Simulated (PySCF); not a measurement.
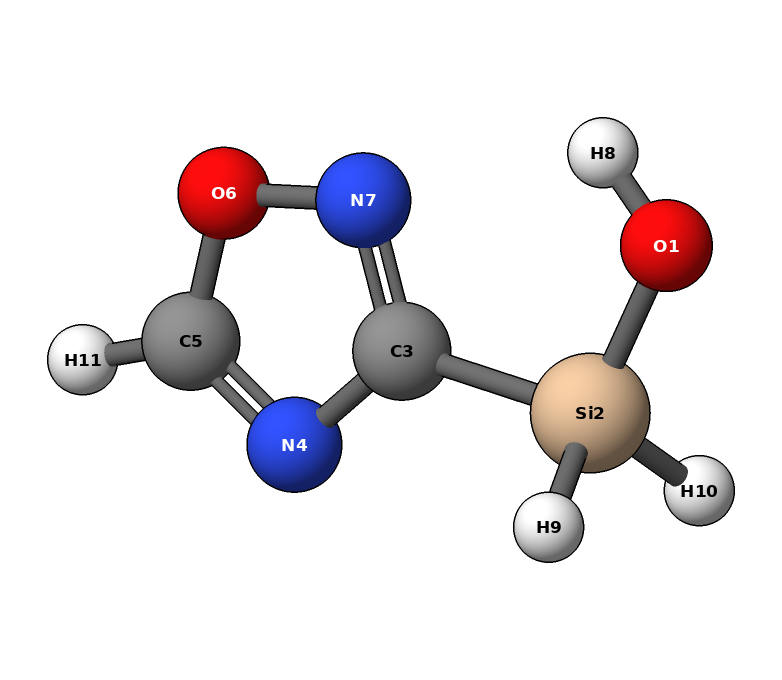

The questions are on Mulliken charges. The geometry was computed by an optimisation with PBE0-D3(BJ)/def2-SVP. No frequency run is at hand to confirm it as a minimum. Properties computed with PBE0/STO-3G, gas phase (PySCF 2.14.0).

Q: Which atom carries the highest charge (most positive or least negative)?

A: Si2 (0.75 e).

Q: And the lowest?

A: O1 (−0.44 e).

List the Mulliken charges.

| atom | value (e) |
| --- | --- |
| O1 | −0.44 |
| Si2 | 0.75 |
| C3 | −0.06 |
| N4 | −0.26 |
| C5 | 0.10 |
| O6 | −0.06 |
| N7 | −0.15 |
| H8 | 0.21 |
| H9 | −0.11 |
| H10 | −0.11 |
| H11 | 0.13 |

Mulliken values depend strongly on the basis set and can even reverse the polarity of a bond.

Cost: the PBE0/STO-3G NMR shielding run behind this (11 atoms in its input) took 7.9 s on one thread of Intel Xeon Platinum 8175M, with a peak memory of 0.4 GiB. The host was shared with other jobs.
